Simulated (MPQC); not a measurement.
# One shape, several levels: AlH3Cl− (SMILES [AlH3-][Cl])

Wanted: a comparison of 6 runs (HF/3-21G, HF/def2-SVP, HF/pcseg-1, HF/def2-TZVP, B3LYP/def2-SVP, PBE0/def2-SVP) of AlH3Cl−. 

The calculation is run with MPQC 2.3.1.

2 further runs of the same task are left out: 2 set aside as unsound or not needed.

## (1) The structure to begin with

The species is AlH3Cl− (5 atoms), meant as a singlet with charge -1. SMILES: `[AlH3-][Cl]`. Geometry: a GFN2-xTB relaxation, a rough one for these elements and not checked as a minimum.

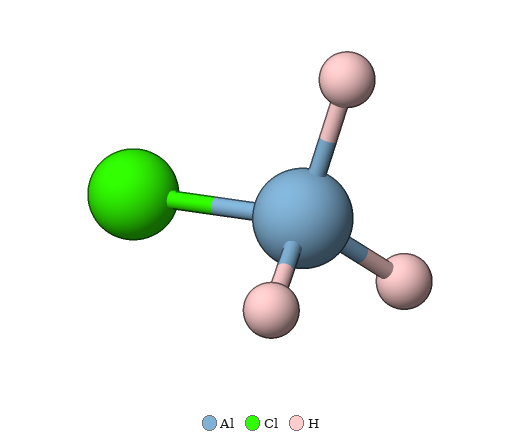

The structure, seen from a chosen angle (aluminium light blue, chlorine green, hydrogen pink).

## (2) Energy and gradient at HF/3-21G (run 1)

The input, run.in:

```
% emacs should use -*- KeyVal -*- mode
molecule<Molecule>: (
   symmetry = c1
   unit = bohr
   { atoms geometry } = {
      Al [ 0.20628250  -0.00083148  -0.15590241 ]
      Cl [ -2.95311281  -0.00398732   2.23790816 ]
      H  [ 0.42724818   2.79394118  -1.33072624 ]
      H  [ -0.30271523  -2.09081188  -2.30225334 ]
      H  [ 2.62229735  -0.69832939   1.55095492 ]
   }
)
basis<GaussianBasisSet>: (
   name = "3-21G"
   molecule = $:molecule
   basisdir = "."
   puream = yes
)
mpqc: (
   checkpoint = no
   savestate = no
   restart = no
   do_energy = yes
   do_gradient = yes
   optimize = no
   mole<CLHF>: (
      molecule = $:molecule
      basis = $:basis
      total_charge = -1
      memory = 1000000000
      print_evals = yes
      print_npa = yes
      maxiter = 120
      value_accuracy = 1e-08
      guess_wavefunction<CLHF>: (
         molecule = $:molecule
         total_charge = -1
         memory = 1000000000
         value_accuracy = 1e-3
         basis<GaussianBasisSet>: (
            name = "STO-3G"
            molecule = $:molecule
         )
      )
   )
)
```

The basis set 3-21G is read from a file made from the Basis Set Exchange's data (not shown).

On the command line:

```bash
$ mpqc -o run.out run.in
```

Standard output:

```text
MPQC: Massively Parallel Quantum Chemistry
[...]
      CLSCF::init: total charge = -1
[...]
      nbasis = 21
[...]
      iter     1 energy = -694.6780153779 delta = 5.42455e-01
[...]
  LUMO is    18   A =   0.303415
  total scf energy = -699.7043010436
[...]
Value of the MolecularEnergy: -699.7043010436
  Gradient of the MolecularEnergy:
      1   -0.0443913039
      2   -0.0002342049
      3    0.0336644160
      4    0.0565186020
      5    0.0000947262
      6   -0.0428991827
      7   -0.0026422235
      8   -0.0080242037
      9    0.0049279929
     10   -0.0005519096
     11    0.0060955841
     12    0.0077584951
[...]
      symmetry = c1
[...]
```

Run time: 0.44 s. Hardware: 1 thread of Arm Neoverse V1, shared host.

## (3) Energy and forces at HF/def2-SVP (run 2)

The input, mol.in:

```
% AlClH3
molecule<Molecule>: (
   symmetry = c1
   unit = angstrom
   { atoms geometry } = {
      Al [ 0.109160      -0.000440      -0.082500 ]
      Cl [ -1.562720      -0.002110       1.184250 ]
      H  [ 0.226090       1.478490      -0.704190 ]
      H  [ -0.160190      -1.106410      -1.218300 ]
      H  [ 1.387660      -0.369540       0.820730 ]
   }
)
basis<GaussianBasisSet>: (
   name = "def2-SVP"
   molecule = $:molecule
   basisdir = "."
   puream = yes
)
mpqc: (
   checkpoint = no
   savestate = no
   restart = no
   do_energy = yes
   do_gradient = yes
   optimize = no
   mole<CLHF>: (
      molecule = $:molecule
      basis = $:basis
      total_charge = -1
      memory = 1000000000
      print_evals = yes
      print_npa = yes
      maxiter = 120
      value_accuracy = 1e-08
      guess_wavefunction<CLHF>: (
         molecule = $:molecule
         total_charge = -1
         memory = 1000000000
         value_accuracy = 1e-3
         basis<GaussianBasisSet>: (
            name = "STO-3G"
            molecule = $:molecule
         )
      )
   )
)
```

The basis set def2-SVP is read from a file made from the Basis Set Exchange's data (not shown).

On the command line:

```bash
$ mpqc -o mol.out mol.in
```

Standard output:

```text
MPQC: Massively Parallel Quantum Chemistry
[...]
      CLSCF::init: total charge = -1
[...]
      nbasis = 21
[...]
      iter     1 energy = -694.6780154828 delta = 5.42455e-01
[...]
  LUMO is    18   A =   0.327766
  total scf energy = -703.0293698983
[...]
Value of the MolecularEnergy: -703.0293698983
  Gradient of the MolecularEnergy:
      1   -0.0223029633
      2   -0.0002105221
      3    0.0169295722
      4    0.0348829823
      5    0.0000746050
      6   -0.0265063633
      7   -0.0032469340
      8   -0.0054381932
      9    0.0044530424
     10   -0.0018344086
     11    0.0041538662
     12    0.0063764379
[...]
      symmetry = c1
[...]
```

Wall time 2.1 s (1 thread of Arm Neoverse V1, shared host); peak memory 0.1 GiB.

## (4) Energy and gradient at HF/pcseg-1 (run 3)

The input, input.in:

```
% AlClH3
molecule<Molecule>: (
    symmetry = c1
    unit = angstrom
    { atoms geometry } = {
        Al [ 0.109160    -0.000440    -0.082500 ]
        Cl [ -1.562720    -0.002110     1.184250 ]
        H  [ 0.226090     1.478490    -0.704190 ]
        H  [ -0.160190    -1.106410    -1.218300 ]
        H  [ 1.387660    -0.369540     0.820730 ]
    }
)
basis<GaussianBasisSet>: (
    name = "pcseg-1"
    molecule = $:molecule
    basisdir = "."
    puream = yes
)
mpqc: (
    checkpoint = no
    savestate = no
    restart = no
    do_energy = yes
    do_gradient = yes
    optimize = no
    mole<CLHF>: (
        molecule = $:molecule
        basis = $:basis
        total_charge = -1
        memory = 1000000000
        print_evals = yes
        print_npa = yes
        maxiter = 120
        value_accuracy = 1e-08
        guess_wavefunction<CLHF>: (
            molecule = $:molecule
            total_charge = -1
            memory = 1000000000
            value_accuracy = 1e-3
            basis<GaussianBasisSet>: (
                name = "STO-3G"
                molecule = $:molecule
            )
        )
    )
)
```

The basis set pcseg-1 is read from a file made from the Basis Set Exchange's data (not shown).

On the command line:

```bash
$ mpqc -o input.out input.in
```

Standard output:

```text
MPQC: Massively Parallel Quantum Chemistry
[...]
      CLSCF::init: total charge = -1
[...]
      nbasis = 21
[...]
      iter     1 energy = -694.6780154828 delta = 5.42455e-01
[...]
  LUMO is    18   A =   0.265417
  total scf energy = -703.2020935895
[...]
Value of the MolecularEnergy: -703.2020935895
  Gradient of the MolecularEnergy:
      1   -0.0266771867
      2   -0.0002146262
      3    0.0202422403
      4    0.0360520050
      5    0.0000730006
      6   -0.0273866206
      7   -0.0022465528
      8   -0.0050342874
      9    0.0035494113
     10   -0.0009389280
     11    0.0038546937
     12    0.0053343465
[...]
      symmetry = c1
[...]
```

It took 2.4 s on 1 thread of Arm Neoverse V1, shared host; peak memory 0.1 GiB.

Runs 4 to 5 aren't shown in full; the table further down has their settings and results.

## (5) Energy and gradient at PBE0/def2-SVP (run 6)

The input, run.in:

```
molecule<Molecule>: (
   symmetry = c1
   unit = bohr
   { atoms geometry } = {
      Al [ 0.20628250 -0.00083148 -0.15590241 ]
      Cl [ -2.95311281 -0.00398732 2.23790816 ]
      H  [ 0.42724818 2.79394118 -1.33072624 ]
      H  [ -0.30271523 -2.09081188 -2.30225334 ]
      H  [ 2.62229735 -0.69832939 1.55095492 ]
   }
)
basis<GaussianBasisSet>: (
   name = "def2-SVP"
   molecule = $:molecule
   basisdir = "."
   puream = yes
)
mpqc: (
   checkpoint = no
   savestate = no
   restart = no
   do_energy = yes
   do_gradient = yes
   optimize = no
   mole<CLKS>: (
      molecule = $:molecule
      basis = $:basis
      total_charge = -1
      memory = 1000000000
      print_evals = yes
      print_npa = yes
      maxiter = 120
      value_accuracy = 1e-08
      functional<SumDenFunctional>: (
         a0 = 0.25
         coefs = [ 0.75 1 ]
         funcs: [ <PBEXFunctional>: () <PBECFunctional>: () ]
      )
      integrator<RadialAngularIntegrator>: ( grid = xfine )
      guess_wavefunction<CLHF>: (
         molecule = $:molecule
         total_charge = -1
         memory = 1000000000
         value_accuracy = 1e-3
         basis<GaussianBasisSet>: (
            name = "STO-3G"
            molecule = $:molecule
         )
      )
   )
)
```

The basis set def2-SVP is read from a file made from the Basis Set Exchange's data (not shown).

On the command line:

```bash
$ mpqc run.in > run.out
```

Standard output:

```text
MPQC: Massively Parallel Quantum Chemistry
[...]
      CLSCF::init: total charge = -1
[...]
      nbasis = 21
[...]
      iter     1 energy = -694.6780153779 delta = 5.42455e-01
[...]
  Integrated electron density error = 0.000749386922
  iter     1 energy = -703.6814648830 delta = 2.10862e-01
  Integrated electron density error = 0.000014643799
  iter     2 energy = -704.0034937728 delta = 4.72799e-02
[...]
  Integrated electron density error = -0.000000010314
  iter    10 energy = -704.0360558282 delta = 4.08638e-07
  Integrated electron density error = -0.000000010297
  iter    11 energy = -704.0360558282 delta = 6.37245e-08
  Integrated electron density error = -0.000000010297
  iter    12 energy = -704.0360558282 delta = 1.22211e-08
[...]
  LUMO is    18   A =   0.226405
  total scf energy = -704.0360558282
[...]
  Integrated electron density error = -0.000000020092
  Total Gradient:
[...]
Value of the MolecularEnergy: -704.0360558282
  Gradient of the MolecularEnergy:
      1   -0.0187503150
      2   -0.0001885534
      3    0.0142147593
      4    0.0308560795
      5    0.0000651207
      6   -0.0234295388
      7   -0.0029352389
      8   -0.0063066347
      9    0.0045253888
     10   -0.0012916993
     11    0.0048006549
     12    0.0067568692
[...]
        symmetry = c1
[...]
```

It took 19 s on 1 thread of Arm Neoverse V1, shared host; peak memory 0.12 GiB.

## (6) Overview of the runs

```tsv
run	level	starting guess	integration grid	energy (Eh)	HOMO energy (eV)	LUMO energy (eV)	HOMO–LUMO gap (eV)	wall time
1	HF/3-21G	STO-3G	–	-699.704301	-5.41	8.26	13.67	0.44 s
2	HF/def2-SVP	STO-3G	–	-703.029370	-5.31	8.92	14.23	2.1 s
3	HF/pcseg-1	STO-3G	–	-703.202094	-5.52	7.22	12.74	2.4 s
4	HF/def2-TZVP	STO-3G	–	-703.275541	-5.48	7.96	13.44	17 s
5	B3LYP/def2-SVP	3-21G	xfine	-704.348861	-1.85	6.03	7.88	17 s
6	PBE0/def2-SVP	STO-3G	xfine	-704.036056	-2.12	6.16	8.28	19 s
```

## (7) What came out

| quantity | value |
| --- | --- |
| run 6: total energy | -704.03606 Eh |
| run 6: HOMO energy | -2.12 eV |
| run 6: LUMO energy | 6.16 eV |
| run 6: HOMO–LUMO gap (to an unbound level, set by the basis) | 8.28 eV |
| run 6: largest force on an atom | 1.992 eV/Å |

The HOMO–LUMO gap runs from 7.88 eV (B3LYP/def2-SVP) to 14.23 eV (HF/def2-SVP). Exact exchange widens orbital gaps. The empty levels of an anion lie above zero and hang on the basis. Totals of different functionals can't be ranked against each other. All runs together took 58 s, the longest 19 s.
